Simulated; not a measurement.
## Electronic structure of C3H8OSi in real space

The calculation's input:

```
crystal:
  periodic: [false, false, false]
  atoms:
    - { symbol: C, position_ang: [-1.4527, 0.7063, 0.1874] }
    - { symbol: C, position_ang: [-0.4621, -0.2489, 0.6343] }
    - { symbol: O, position_ang: [-0.3555, -1.3383, -0.3126] }
    - { symbol: C, position_ang: [0.9234, -0.8969, -1.0229] }
    - { symbol: Si, position_ang: [1.344, 0.1901, 0.3748] }
    - { symbol: H, position_ang: [-1.5116, 1.6505, 0.8222] }
    - { symbol: H, position_ang: [-1.3125, 1.0898, -0.8507] }
    - { symbol: H, position_ang: [-2.4612, 0.3199, 0.2136] }
    - { symbol: H, position_ang: [-0.6632, -0.6052, 1.6843] }
    - { symbol: H, position_ang: [0.5871, -0.4103, -1.9337] }
    - { symbol: H, position_ang: [1.5154, -1.7405, -1.2037] }
    - { symbol: H, position_ang: [2.3006, -0.3969, 1.3974] }
    - { symbol: H, position_ang: [1.5686, 1.6456, 0.0244] }
basis:
  gaussian: { orbitals: def2-SVP }
hamiltonian:
  xc: lda
relax:
  f_tol: 0.02
  max_steps: 50
output:
  orbitals: {}
```

Command:

```sh
dft run input.yaml --threads 2 --pin off --max-ram 3072MiB --backend cpu --events-out ev --progress --plain --runs-dir out
```

The fields are those of the run's last geometry, not of the input's.

These are results of RKS LDA/def2-SVP, not measurements.

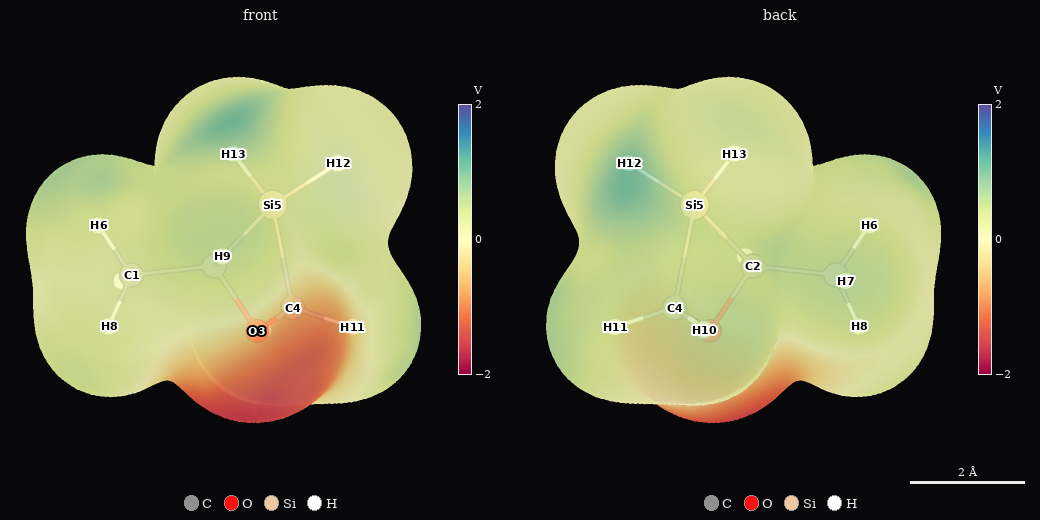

Figure 1. The molecular electrostatic potential painted on the density surface at 0.002 e/bohr³, seen from the front and from behind; the colour scale runs from red (negative) to blue (positive).

> Where is the surface potential most negative and most positive?

The most negative region (about −1.6 V) lies over O3, the most positive (about +1.1 V) over Si5. O3 is a likely acceptor of a hydrogen bond.

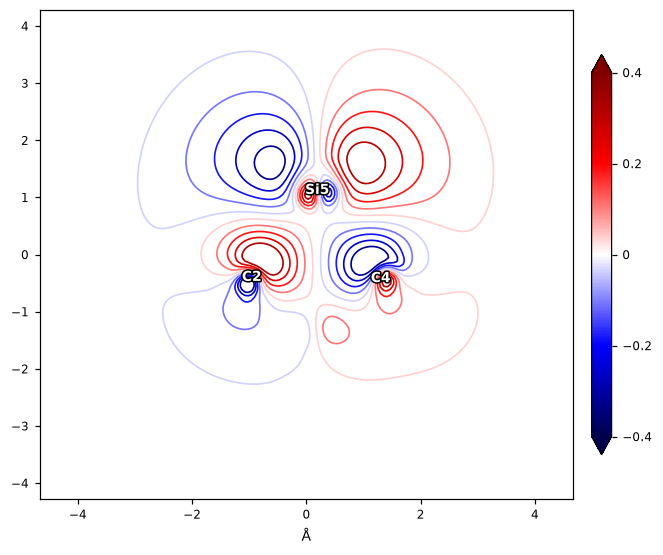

Figure 2. The LUMO on the plane of atoms C2, Si5 and C4 (values in Å⁻³ᐟ²; the overall sign is arbitrary).

> Where does this orbital lie, and at what energy?

It lies mainly on Si5 (about 55 %), C2 (about 10 %), C4 (about 10 %), H13 (about 5 %) and H12 (about 5 %). Its energy is −0.72 eV.

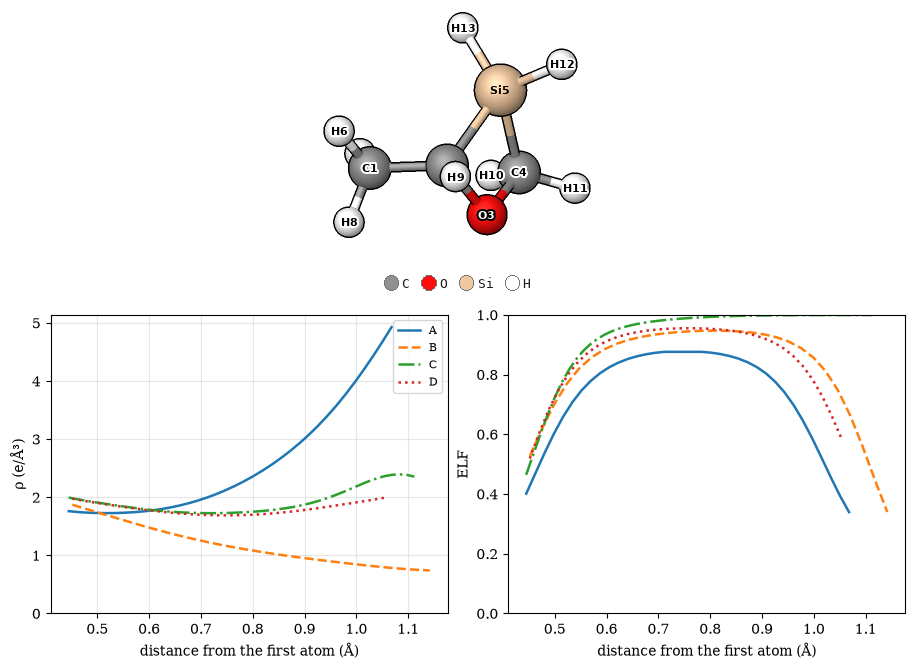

Figure 3. Electron density and ELF along straight lines between neighbouring atoms. The curves leave out the atomic cores. The structure is drawn too.

> Which curve belongs to which contact (C–C, C–H, C–O and C–Si)? The first atom named is at distance zero.

Curve A: C–O (1.42 Å): ρ at the midpoint is about 2 e/Å³, with its minimum of 1.7 e/Å³ about 0.5 Å from C; the ELF peaks at about 0.90 between the atoms, as expected for a shared but strongly polarised pair. Curve B: C–Si (1.90 Å): ρ at the midpoint is about 0.9 e/Å³; the ELF peaks at about 0.95 between the atoms, as expected for a covalent bond. Curve C: C–H (1.11 Å): the density is about 1.8 e/Å³ at the midpoint; the ELF climbs to about 1 towards the hydrogen, as it does in any bond to H (a covalent bond by its length). Curve D: C–C (1.51 Å): the density is about 1.7 e/Å³ at the midpoint; the ELF peaks at about 0.95 between the atoms: a shared electron pair.

Run time: the LDA/def2-SVP relaxation behind this (13 atoms in its input) needed 9.1 s of wall time on 2 threads of Intel Xeon Platinum 8488C (Sapphire Rapids), with a peak memory of 0.16 GiB. The host was shared, and the program was a development build.
